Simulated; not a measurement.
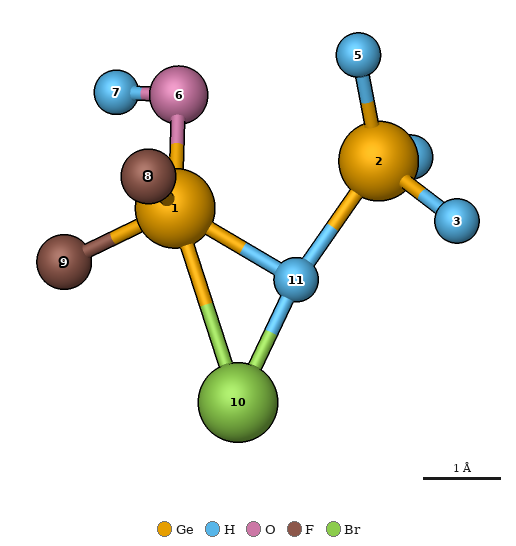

Fig. 1: The starting structure (ball-and-stick view, seen at a tilt; atoms are numbered from 1 in the order of the input). Sticks mark near contacts. Bond lengths as drawn: Br–Ge 2.70 Å, Br–H 1.80 Å, F–Ge 1.74 to 1.76 Å, Ge–H 1.54 to 1.90 Å, Ge–O 1.80 Å and H–O 0.98 Å.

## Ge₂H₅BrOF₂: molecular dynamics (part 1 of 4)

- system: Ge₂H₅BrOF₂
- method: RKS PBE/def2-SVP

It belongs to a series of runs on one base structure; here: dynamics from the highest image of the converged band. Figures and captions count atoms from 1; the log counts them from 0 in places.

The input
```yaml
crystal:
  periodic: [false, false, false]
  atoms:
    - { symbol: Ge, position_ang: [-0.311059, -0.153922, 0.110573] }
    - { symbol: Ge, position_ang: [-0.077265, 0.258292, 2.810503] }
    - { symbol: H, position_ang: [-1.321979, 0.502127, 3.704169] }
    - { symbol: H, position_ang: [0.800479, -0.887145, 3.356505] }
    - { symbol: H, position_ang: [0.699095, 1.573017, 2.590903] }
    - { symbol: O, position_ang: [1.469176, -0.072035, 0.345202] }
    - { symbol: H, position_ang: [1.905915, -0.505227, -0.418288] }
    - { symbol: F, position_ang: [-0.922371, 1.413635, -0.349963] }
    - { symbol: F, position_ang: [-0.312084, -1.162796, -1.326965] }
    - { symbol: Br, position_ang: [-2.655452, -1.354361, 0.722112] }
    - { symbol: H, position_ang: [-1.306658, -0.563686, 1.61195] }
basis:
  gaussian: { orbitals: def2-SVP }
hamiltonian:
  xc: pbe
md:
  timestep: 0.5
  n_steps: 200
  ensemble: nve
  temperature: 300.0
  initial_velocities: maxwell_boltzmann
  seed: 5484
```

Run as:
```bash
dft run input.yaml --threads 4 --pin off --max-ram 5120MiB --backend cpu --events-out ev --progress --plain --runs-dir out
```

Output
```
Engine: dft, aarch64-unknown-linux-gnu
Functional definition: PBE
  parameter kappa = 0.804
  parameter beta = 0.06672455060314922
  exchange = pbe_x(kappa = kappa, mu = beta*pi^2/3)
  correlation = pbe_c(beta = beta)
1776 factors; their error is unknown
mean field evaluation 1: about -190573.8818 eV, gradient 7.5e1 eV
mean field evaluation 2: about -190495.2914 eV, gradient 1.9e2 eV
mean field evaluation 4: about -190582.2066 eV, gradient 1.8e1 eV
mean field evaluation 8: about -190582.7754 eV, gradient 2.5e-1 eV
mean field evaluation 16: about -190582.6331 eV, gradient 4.0e-4 eV
mean field -190582.63309530 eV, -7003.7825847040 hartree, gradient 4.0e-5 eV, S^2 0.000000; 0 other end points of the search recorded, 0 dependent functions left out
the calculation of the forces begins
reference -190582.63313483 eV, -7003.7825861567 hartree; 65, 65 occupied and 98, 98 virtual orbitals, 1776 factors
md step     0: t =     0.00 fs  T =   300.0 K  F+E_penalty+E_count = -190582.63309530 eV  E_kin = 0.349002 eV  conserved = -190582.28409331 eV  (30 SCF iters)
these checks for a lower state are left out or cut short: starts, cluster_reference, orbital_swaps, neighbouring_geometries, increment
1776 factors; their error is unknown
mean field -190582.62207140 eV, -7003.7821795830 hartree, gradient 2.3e-5 eV, S^2 0.000000; 0 other end points of the search recorded, 0 dependent functions left out
the calculation of the forces begins
reference -190582.62211109 eV, -7003.7821810415 hartree; 65, 65 occupied and 98, 98 virtual orbitals, 1776 factors
md step     1: t =     0.50 fs  T =   290.9 K  F+E_penalty+E_count = -190582.62207140 eV  E_kin = 0.338447 eV  conserved = -190582.28362477 eV  (31 SCF iters)
[... from here on the SCF iterations and repeated set-up lines of each step are left out, up to the last step ...]
md step     2: t =     1.00 fs  T =   268.1 K  F+E_penalty+E_count = -190582.59478172 eV  E_kin = 0.311844 eV  conserved = -190582.28293738 eV  (31 SCF iters)
md step     3: t =     1.50 fs  T =   240.0 K  F+E_penalty+E_count = -190582.56144133 eV  E_kin = 0.279147 eV  conserved = -190582.28229475 eV  (31 SCF iters)
md step     4: t =     2.00 fs  T =   215.0 K  F+E_penalty+E_count = -190582.53195950 eV  E_kin = 0.250114 eV  conserved = -190582.28184518 eV  (31 SCF iters)
md step     5: t =     2.50 fs  T =   199.2 K  F+E_penalty+E_count = -190582.51340729 eV  E_kin = 0.231755 eV  conserved = -190582.28165224 eV  (31 SCF iters)
md step     6: t =     3.00 fs  T =   195.2 K  F+E_penalty+E_count = -190582.50884166 eV  E_kin = 0.227106 eV  conserved = -190582.28173579 eV  (31 SCF iters)
md step     7: t =     3.50 fs  T =   201.9 K  F+E_penalty+E_count = -190582.51694304 eV  E_kin = 0.234862 eV  conserved = -190582.28208132 eV  (31 SCF iters)
md step     8: t =     4.00 fs  T =   214.6 K  F+E_penalty+E_count = -190582.53228130 eV  E_kin = 0.249652 eV  conserved = -190582.28262965 eV  (31 SCF iters)
md step     9: t =     4.50 fs  T =   226.3 K  F+E_penalty+E_count = -190582.54643840 eV  E_kin = 0.263206 eV  conserved = -190582.28323193 eV  (31 SCF iters)
md step    10: t =     5.00 fs  T =   229.4 K  F+E_penalty+E_count = -190582.55054513 eV  E_kin = 0.266922 eV  conserved = -190582.28362289 eV  (31 SCF iters)
md step    11: t =     5.50 fs  T =   220.0 K  F+E_penalty+E_count = -190582.53943884 eV  E_kin = 0.255941 eV  conserved = -190582.28349764 eV  (31 SCF iters)
md step    12: t =     6.00 fs  T =   200.6 K  F+E_penalty+E_count = -190582.51607879 eV  E_kin = 0.233324 eV  conserved = -190582.28275526 eV  (31 SCF iters)
md step    13: t =     6.50 fs  T =   181.1 K  F+E_penalty+E_count = -190582.49251372 eV  E_kin = 0.210730 eV  conserved = -190582.28178341 eV  (32 SCF iters)
md step    14: t =     7.00 fs  T =   173.9 K  F+E_penalty+E_count = -190582.48368737 eV  E_kin = 0.202360 eV  conserved = -190582.28132755 eV  (32 SCF iters)
md step    15: t =     7.50 fs  T =   184.5 K  F+E_penalty+E_count = -190582.49644230 eV  E_kin = 0.214624 eV  conserved = -190582.28181846 eV  (31 SCF iters)
md step    16: t =     8.00 fs  T =   206.7 K  F+E_penalty+E_count = -190582.52337372 eV  E_kin = 0.240486 eV  conserved = -190582.28288731 eV  (32 SCF iters)
md step    17: t =     8.50 fs  T =   227.2 K  F+E_penalty+E_count = -190582.54811885 eV  E_kin = 0.264355 eV  conserved = -190582.28376374 eV  (31 SCF iters)
md step    18: t =     9.00 fs  T =   234.4 K  F+E_penalty+E_count = -190582.55665000 eV  E_kin = 0.272660 eV  conserved = -190582.28399036 eV  (31 SCF iters)
md step    19: t =     9.50 fs  T =   224.3 K  F+E_penalty+E_count = -190582.54450594 eV  E_kin = 0.260890 eV  conserved = -190582.28361555 eV  (31 SCF iters)
md step    20: t =    10.00 fs  T =   200.9 K  F+E_penalty+E_count = -190582.51662277 eV  E_kin = 0.233685 eV  conserved = -190582.28293785 eV  (31 SCF iters)
md step    21: t =    10.50 fs  T =   172.6 K  F+E_penalty+E_count = -190582.48305797 eV  E_kin = 0.200814 eV  conserved = -190582.28224417 eV  (31 SCF iters)
md step    22: t =    11.00 fs  T =   148.5 K  F+E_penalty+E_count = -190582.45451511 eV  E_kin = 0.172799 eV  conserved = -190582.28171632 eV  (31 SCF iters)
md step    23: t =    11.50 fs  T =   135.7 K  F+E_penalty+E_count = -190582.43930192 eV  E_kin = 0.157854 eV  conserved = -190582.28144760 eV  (31 SCF iters)
md step    24: t =    12.00 fs  T =   137.7 K  F+E_penalty+E_count = -190582.44167762 eV  E_kin = 0.160198 eV  conserved = -190582.28147933 eV  (31 SCF iters)
md step    25: t =    12.50 fs  T =   154.1 K  F+E_penalty+E_count = -190582.46112670 eV  E_kin = 0.179312 eV  conserved = -190582.28181486 eV  (31 SCF iters)
md step    26: t =    13.00 fs  T =   180.5 K  F+E_penalty+E_count = -190582.49234753 eV  E_kin = 0.209940 eV  conserved = -190582.28240758 eV  (31 SCF iters)
md step    27: t =    13.50 fs  T =   208.9 K  F+E_penalty+E_count = -190582.52614403 eV  E_kin = 0.243020 eV  conserved = -190582.28312376 eV  (30 SCF iters)
md step    28: t =    14.00 fs  T =   230.4 K  F+E_penalty+E_count = -190582.55172318 eV  E_kin = 0.268012 eV  conserved = -190582.28371154 eV  (30 SCF iters)
md step    29: t =    14.50 fs  T =   238.0 K  F+E_penalty+E_count = -190582.56073497 eV  E_kin = 0.276895 eV  conserved = -190582.28383968 eV  (30 SCF iters)
md step    30: t =    15.00 fs  T =   231.1 K  F+E_penalty+E_count = -190582.55220642 eV  E_kin = 0.268905 eV  conserved = -190582.28330097 eV  (30 SCF iters)
md step    31: t =    15.50 fs  T =   217.4 K  F+E_penalty+E_count = -190582.53520301 eV  E_kin = 0.252883 eV  conserved = -190582.28231958 eV  (30 SCF iters)
md step    32: t =    16.00 fs  T =   209.2 K  F+E_penalty+E_count = -190582.52494982 eV  E_kin = 0.243358 eV  conserved = -190582.28159221 eV  (30 SCF iters)
md step    33: t =    16.50 fs  T =   215.5 K  F+E_penalty+E_count = -190582.53241375 eV  E_kin = 0.250681 eV  conserved = -190582.28173244 eV  (29 SCF iters)
md step    34: t =    17.00 fs  T =   234.6 K  F+E_penalty+E_count = -190582.55549435 eV  E_kin = 0.272875 eV  conserved = -190582.28261923 eV  (30 SCF iters)
md step    35: t =    17.50 fs  T =   255.5 K  F+E_penalty+E_count = -190582.58074592 eV  E_kin = 0.297206 eV  conserved = -190582.28354037 eV  (30 SCF iters)
md step    36: t =    18.00 fs  T =   266.3 K  F+E_penalty+E_count = -190582.59369531 eV  E_kin = 0.309777 eV  conserved = -190582.28391784 eV  (30 SCF iters)
md step    37: t =    18.50 fs  T =   261.3 K  F+E_penalty+E_count = -190582.58769112 eV  E_kin = 0.304008 eV  conserved = -190582.28368273 eV  (30 SCF iters)
md step    38: t =    19.00 fs  T =   242.8 K  F+E_penalty+E_count = -190582.56551691 eV  E_kin = 0.282423 eV  conserved = -190582.28309410 eV  (31 SCF iters)
md step    39: t =    19.50 fs  T =   217.8 K  F+E_penalty+E_count = -190582.53580621 eV  E_kin = 0.253356 eV  conserved = -190582.28245028 eV  (31 SCF iters)
md step    40: t =    20.00 fs  T =   194.7 K  F+E_penalty+E_count = -190582.50850012 eV  E_kin = 0.226556 eV  conserved = -190582.28194372 eV  (31 SCF iters)
md step    41: t =    20.50 fs  T =   180.5 K  F+E_penalty+E_count = -190582.49166745 eV  E_kin = 0.210005 eV  conserved = -190582.28166256 eV  (28 SCF iters)
md step    42: t =    21.00 fs  T =   179.0 K  F+E_penalty+E_count = -190582.48989926 eV  E_kin = 0.208263 eV  conserved = -190582.28163581 eV  (27 SCF iters)
md step    43: t =    21.50 fs  T =   190.7 K  F+E_penalty+E_count = -190582.50371348 eV  E_kin = 0.221848 eV  conserved = -190582.28186567 eV  (28 SCF iters)
md step    44: t =    22.00 fs  T =   212.5 K  F+E_penalty+E_count = -190582.52951373 eV  E_kin = 0.247185 eV  conserved = -190582.28232835 eV  (28 SCF iters)
md step    45: t =    22.50 fs  T =   238.2 K  F+E_penalty+E_count = -190582.56008975 eV  E_kin = 0.277148 eV  conserved = -190582.28294143 eV  (28 SCF iters)
md step    46: t =    23.00 fs  T =   260.1 K  F+E_penalty+E_count = -190582.58611788 eV  E_kin = 0.302597 eV  conserved = -190582.28352088 eV  (28 SCF iters)
md step    47: t =    23.50 fs  T =   271.2 K  F+E_penalty+E_count = -190582.59924006 eV  E_kin = 0.315469 eV  conserved = -190582.28377081 eV  (28 SCF iters)
md step    48: t =    24.00 fs  T =   269.2 K  F+E_penalty+E_count = -190582.59656006 eV  E_kin = 0.313129 eV  conserved = -190582.28343135 eV  (28 SCF iters)
md step    49: t =    24.50 fs  T =   259.3 K  F+E_penalty+E_count = -190582.58421425 eV  E_kin = 0.301641 eV  conserved = -190582.28257306 eV  (28 SCF iters)
md step    50: t =    25.00 fs  T =   252.7 K  F+E_penalty+E_count = -190582.57573538 eV  E_kin = 0.293962 eV  conserved = -190582.28177319 eV  (28 SCF iters)
md step    51: t =    25.50 fs  T =   259.2 K  F+E_penalty+E_count = -190582.58325841 eV  E_kin = 0.301535 eV  conserved = -190582.28172317 eV  (28 SCF iters)
md step    52: t =    26.00 fs  T =   279.4 K  F+E_penalty+E_count = -190582.60754136 eV  E_kin = 0.325035 eV  conserved = -190582.28250591 eV  (28 SCF iters)
md step    53: t =    26.50 fs  T =   303.7 K  F+E_penalty+E_count = -190582.63679557 eV  E_kin = 0.353307 eV  conserved = -190582.28348824 eV  (28 SCF iters)
md step    54: t =    27.00 fs  T =   319.6 K  F+E_penalty+E_count = -190582.65578742 eV  E_kin = 0.371797 eV  conserved = -190582.28399014 eV  (28 SCF iters)
md step    55: t =    27.50 fs  T =   319.9 K  F+E_penalty+E_count = -190582.65601371 eV  E_kin = 0.372191 eV  conserved = -190582.28382312 eV  (28 SCF iters)
md step    56: t =    28.00 fs  T =   305.9 K  F+E_penalty+E_count = -190582.63905337 eV  E_kin = 0.355833 eV  conserved = -190582.28321997 eV  (28 SCF iters)
md step    57: t =    28.50 fs  T =   284.5 K  F+E_penalty+E_count = -190582.61351459 eV  E_kin = 0.330998 eV  conserved = -190582.28251665 eV  (29 SCF iters)
md step    58: t =    29.00 fs  T =   264.8 K  F+E_penalty+E_count = -190582.59002695 eV  E_kin = 0.308076 eV  conserved = -190582.28195106 eV  (29 SCF iters)
md step    59: t =    29.50 fs  T =   254.2 K  F+E_penalty+E_count = -190582.57740204 eV  E_kin = 0.295766 eV  conserved = -190582.28163572 eV  (29 SCF iters)
md step    60: t =    30.00 fs  T =   257.1 K  F+E_penalty+E_count = -190582.58065593 eV  E_kin = 0.299057 eV  conserved = -190582.28159911 eV  (29 SCF iters)
md step    61: t =    30.50 fs  T =   273.8 K  F+E_penalty+E_count = -190582.60039768 eV  E_kin = 0.318570 eV  conserved = -190582.28182795 eV  (29 SCF iters)
md step    62: t =    31.00 fs  T =   301.5 K  F+E_penalty+E_count = -190582.63297858 eV  E_kin = 0.350692 eV  conserved = -190582.28228704 eV  (33 SCF iters)
md step    63: t =    31.50 fs  T =   333.7 K  F+E_penalty+E_count = -190582.67115807 eV  E_kin = 0.388263 eV  conserved = -190582.28289522 eV  (31 SCF iters)
md step    64: t =    32.00 fs  T =   362.8 K  F+E_penalty+E_count = -190582.70556586 eV  E_kin = 0.422078 eV  conserved = -190582.28348751 eV  (31 SCF iters)
md step    65: t =    32.50 fs  T =   381.4 K  F+E_penalty+E_count = -190582.72749071 eV  E_kin = 0.443698 eV  conserved = -190582.28379224 eV  (31 SCF iters)
md step    66: t =    33.00 fs  T =   386.5 K  F+E_penalty+E_count = -190582.73310858 eV  E_kin = 0.449581 eV  conserved = -190582.28352726 eV  (31 SCF iters)
md step    67: t =    33.50 fs  T =   382.4 K  F+E_penalty+E_count = -190582.72748047 eV  E_kin = 0.444810 eV  conserved = -190582.28267006 eV  (31 SCF iters)
md step    68: t =    34.00 fs  T =   380.5 K  F+E_penalty+E_count = -190582.72432810 eV  E_kin = 0.442621 eV  conserved = -190582.28170663 eV  (27 SCF iters)
md step    69: t =    34.50 fs  T =   392.8 K  F+E_penalty+E_count = -190582.73842193 eV  E_kin = 0.457018 eV  conserved = -190582.28140404 eV  (27 SCF iters)
md step    70: t =    35.00 fs  T =   423.2 K  F+E_penalty+E_count = -190582.77439114 eV  E_kin = 0.492316 eV  conserved = -190582.28207510 eV  (27 SCF iters)
md step    71: t =    35.50 fs  T =   463.4 K  F+E_penalty+E_count = -190582.82229104 eV  E_kin = 0.539083 eV  conserved = -190582.28320794 eV  (27 SCF iters)
md step    72: t =    36.00 fs  T =   499.3 K  F+E_penalty+E_count = -190582.86490903 eV  E_kin = 0.580902 eV  conserved = -190582.28400706 eV  (28 SCF iters)
md step    73: t =    36.50 fs  T =   520.4 K  F+E_penalty+E_count = -190582.88950959 eV  E_kin = 0.605438 eV  conserved = -190582.28407138 eV  (28 SCF iters)
md step    74: t =    37.00 fs  T =   525.0 K  F+E_penalty+E_count = -190582.89422691 eV  E_kin = 0.610714 eV  conserved = -190582.28351312 eV  (27 SCF iters)
md step    75: t =    37.50 fs  T =   519.4 K  F+E_penalty+E_count = -190582.88688458 eV  E_kin = 0.604206 eV  conserved = -190582.28267894 eV  (27 SCF iters)
md step    76: t =    38.00 fs  T =   514.0 K  F+E_penalty+E_count = -190582.87991083 eV  E_kin = 0.598001 eV  conserved = -190582.28191009 eV  (27 SCF iters)
md step    77: t =    38.50 fs  T =   518.8 K  F+E_penalty+E_count = -190582.88501489 eV  E_kin = 0.603563 eV  conserved = -190582.28145143 eV  (27 SCF iters)
md step    78: t =    39.00 fs  T =   539.7 K  F+E_penalty+E_count = -190582.90928617 eV  E_kin = 0.627859 eV  conserved = -190582.28142683 eV  (27 SCF iters)
md step    79: t =    39.50 fs  T =   577.1 K  F+E_penalty+E_count = -190582.95318738 eV  E_kin = 0.671350 eV  conserved = -190582.28183787 eV  (27 SCF iters)
md step    80: t =    40.00 fs  T =   625.7 K  F+E_penalty+E_count = -190583.01046096 eV  E_kin = 0.727875 eV  conserved = -190582.28258594 eV  (28 SCF iters)
md step    81: t =    40.50 fs  T =   675.8 K  F+E_penalty+E_count = -190583.06966534 eV  E_kin = 0.786167 eV  conserved = -190582.28349809 eV  (28 SCF iters)
md step    82: t =    41.00 fs  T =   715.7 K  F+E_penalty+E_count = -190583.11695230 eV  E_kin = 0.832611 eV  conserved = -190582.28434081 eV  (28 SCF iters)
md step    83: t =    41.50 fs  T =   735.0 K  F+E_penalty+E_count = -190583.13986859 eV  E_kin = 0.855051 eV  conserved = -190582.28481792 eV  (28 SCF iters)
md step    84: t =    42.00 fs  T =   728.4 K  F+E_penalty+E_count = -190583.13203675 eV  E_kin = 0.847410 eV  conserved = -190582.28462711 eV  (28 SCF iters)
md step    85: t =    42.50 fs  T =   699.6 K  F+E_penalty+E_count = -190583.09757489 eV  E_kin = 0.813898 eV  conserved = -190582.28367665 eV  (28 SCF iters)
md step    86: t =    43.00 fs  T =   661.6 K  F+E_penalty+E_count = -190583.05196744 eV  E_kin = 0.769610 eV  conserved = -190582.28235771 eV  (31 SCF iters)
md step    87: t =    43.50 fs  T =   631.2 K  F+E_penalty+E_count = -190583.01572726 eV  E_kin = 0.734259 eV  conserved = -190582.28146861 eV  (27 SCF iters)
md step    88: t =    44.00 fs  T =   619.8 K  F+E_penalty+E_count = -190583.00254841 eV  E_kin = 0.720988 eV  conserved = -190582.28156064 eV  (28 SCF iters)
md step    89: t =    44.50 fs  T =   626.6 K  F+E_penalty+E_count = -190583.01134683 eV  E_kin = 0.728965 eV  conserved = -190582.28238170 eV  (29 SCF iters)
md step    90: t =    45.00 fs  T =   641.8 K  F+E_penalty+E_count = -190583.02979234 eV  E_kin = 0.746601 eV  conserved = -190582.28319155 eV  (29 SCF iters)
md step    91: t =    45.50 fs  T =   654.6 K  F+E_penalty+E_count = -190583.04506553 eV  E_kin = 0.761575 eV  conserved = -190582.28349082 eV  (29 SCF iters)
md step    92: t =    46.00 fs  T =   660.5 K  F+E_penalty+E_count = -190583.05162167 eV  E_kin = 0.768341 eV  conserved = -190582.28328089 eV  (28 SCF iters)
md step    93: t =    46.50 fs  T =   660.9 K  F+E_penalty+E_count = -190583.05174014 eV  E_kin = 0.768909 eV  conserved = -190582.28283102 eV  (28 SCF iters)
md step    94: t =    47.00 fs  T =   661.3 K  F+E_penalty+E_count = -190583.05174846 eV  E_kin = 0.769342 eV  conserved = -190582.28240674 eV  (28 SCF iters)
md step    95: t =    47.50 fs  T =   666.8 K  F+E_penalty+E_count = -190583.05792655 eV  E_kin = 0.775761 eV  conserved = -190582.28216563 eV  (28 SCF iters)
md step    96: t =    48.00 fs  T =   680.6 K  F+E_penalty+E_count = -190583.07388932 eV  E_kin = 0.791721 eV  conserved = -190582.28216798 eV  (28 SCF iters)
md step    97: t =    48.50 fs  T =   702.3 K  F+E_penalty+E_count = -190583.09946699 eV  E_kin = 0.817050 eV  conserved = -190582.28241661 eV  (28 SCF iters)
md step    98: t =    49.00 fs  T =   728.7 K  F+E_penalty+E_count = -190583.13058908 eV  E_kin = 0.847714 eV  conserved = -190582.28287528 eV  (29 SCF iters)
md step    99: t =    49.50 fs  T =   753.4 K  F+E_penalty+E_count = -190583.15989408 eV  E_kin = 0.876433 eV  conserved = -190582.28346103 eV  (29 SCF iters)
md step   100: t =    50.00 fs  T =   768.6 K  F+E_penalty+E_count = -190583.17816281 eV  E_kin = 0.894144 eV  conserved = -190582.28401850 eV  (28 SCF iters)
md step   101: t =    50.50 fs  T =   767.3 K  F+E_penalty+E_count = -190583.17693081 eV  E_kin = 0.892630 eV  conserved = -190582.28430126 eV  (28 SCF iters)
md step   102: t =    51.00 fs  T =   746.5 K  F+E_penalty+E_count = -190583.15243370 eV  E_kin = 0.868418 eV  conserved = -190582.28401611 eV  (28 SCF iters)
md step   103: t =    51.50 fs  T =   710.8 K  F+E_penalty+E_count = -190583.10992751 eV  E_kin = 0.826900 eV  conserved = -190582.28302791 eV  (28 SCF iters)
```

Run time: the PBE/def2-SVP dynamics run behind this (11 atoms in its input) took 7.3 min of wall time on 4 threads of Arm Neoverse V2, with a peak memory of 0.31 GiB. The host was shared, and the program was a development build.
